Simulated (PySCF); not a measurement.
C₆H₁₅NSi (SMILES CCC[C@H]1CN[SiH2]C1)

Input

```
{"job": {"kind": "nmr", "xc": "PBE0", "basis": "pcSseg-1"}, "charge": 0, "multiplicity": 1}
C      3.410556     0.103967    -0.038557
C      2.025725    -0.528432     0.041967
C      0.931999     0.460325    -0.357021
C     -0.471765    -0.143686    -0.358046
C     -0.937053    -0.589453     1.031208
N     -2.368510    -0.796132     0.942491
Si    -3.167397     0.191323    -0.208365
C     -1.517685     0.843944    -0.884387
H      3.474307     0.965434     0.623278
H      3.621391     0.436395    -1.052910
H      4.176569    -0.610929     0.254060
H      1.984873    -1.397780    -0.618360
H      1.850431    -0.875970     1.061653
H      0.953859     1.314731     0.325054
H      1.146372     0.836097    -1.361001
H     -0.479977    -1.026978    -1.005460
H     -0.451345    -1.523247     1.331728
H     -0.684534     0.180873     1.775118
H     -2.785958    -1.201568     1.762786
H     -3.937043    -0.642251    -1.134798
H     -4.002929     1.272186     0.332315
H     -1.465397     0.920255    -1.967942
H     -1.311242     1.837880    -0.484731
```

Launched as:

```sh
OMP_NUM_THREADS=1 python probes_run.py task.json out
```

Geometry: GFN2-xTB.

Theory: PBE0/pcSseg-1, SCF density, gas phase, non-relativistic in PySCF 2.14.0.

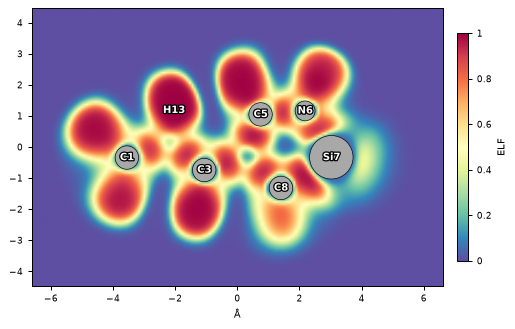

Figure 1. Electron localisation function on the plane of atoms N6, Si7 and C8. Grey discs cover the atomic cores.

**What does the map show?**

The section cuts through C, N, Si and H sites.
C–N (1.45 Å): the ELF peaks at about 0.90 between the atoms, as expected for a covalent bond.
Si–N (1.71 Å): the ELF peaks at about 0.90 between the atoms; a shared but strongly polarised pair.
C–Si (1.90 Å): the ELF peaks at about 0.95 between the atoms, as expected for a covalent bond.

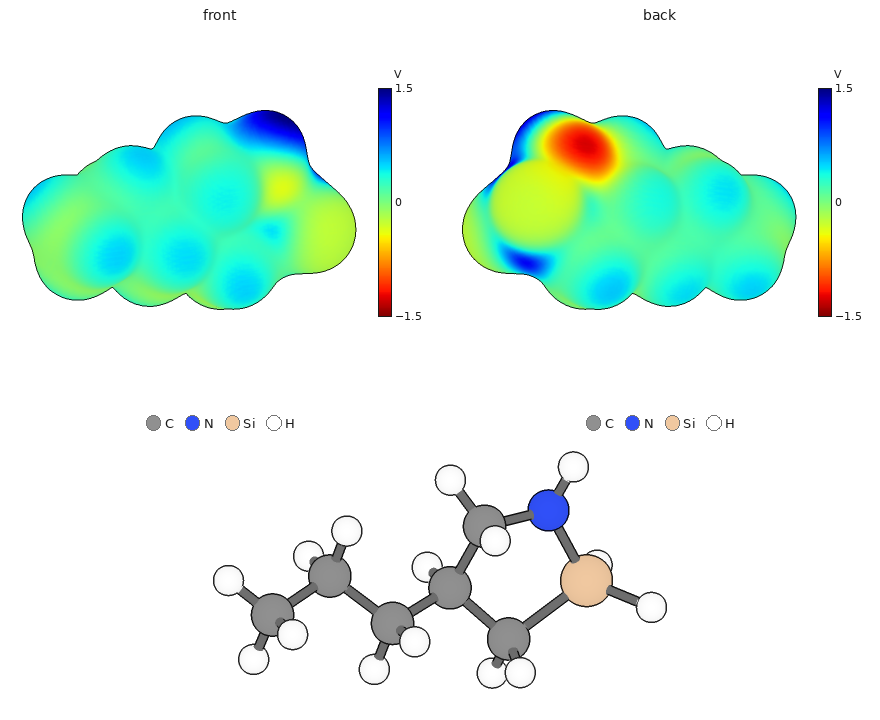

Figure 2. The electrostatic potential painted on the density surface at 0.002 e/bohr³, seen from the front and from behind; red is negative and blue positive. The bare structure is drawn below in the same view.

**Describe the electrostatic potential map.**

The most negative region (about −1.2 V, or −28 kcal/mol for a unit charge) lies over N6, the most positive (about +1.4 V, or +32 kcal/mol for a unit charge) over H19. N6 is a likely acceptor of a hydrogen bond.

The PBE0/pcSseg-1 NMR shielding run behind this (23 atoms in its input) took 74 s (wall time) on one thread of Intel Xeon at 2.7 GHz, with a peak memory of 0.95 GiB. The host was shared, so the time is rough.
